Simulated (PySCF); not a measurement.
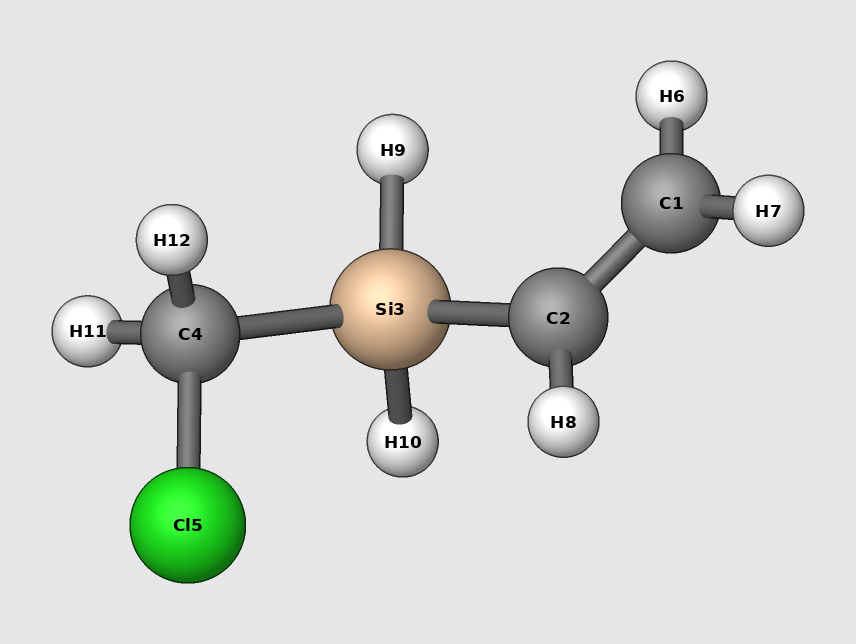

Every bond is drawn as one stick. The geometry was computed by an optimisation with PBE0-D3(BJ)/def2-SVP. No frequency run is at hand to confirm it as a minimum. Method: PBE0/STO-3G (PySCF 2.14.0).

### Which bond has the highest Mayer bond order?

C1–C2, 1.99, at a length of 1.338 Å.

List the Mayer bond orders of C1–C2, C1–H6, C1–H7, C2–Si3, C2–H8, Si3–C4, Si3–H9, Si3–H10, C4–Cl5, C4–H11, C4–H12.

```tsv
bond	Mayer order	length (Å)
C1–C2	1.99	1.338
C1–H6	0.97	1.096
C1–H7	0.96	1.096
C2–Si3	0.91	1.865
C2–H8	0.96	1.098
Si3–C4	0.88	1.897
Si3–H9	0.92	1.498
Si3–H10	0.92	1.494
C4–Cl5	0.95	1.795
C4–H11	0.96	1.100
C4–H12	0.96	1.100
```

Timing: the PBE0/STO-3G NMR shielding run behind this (12 atoms in its input) took 3 s on one thread of Arm Neoverse V2, with a peak memory of 0.55 GiB. The host was shared with other jobs, which can slow a run.
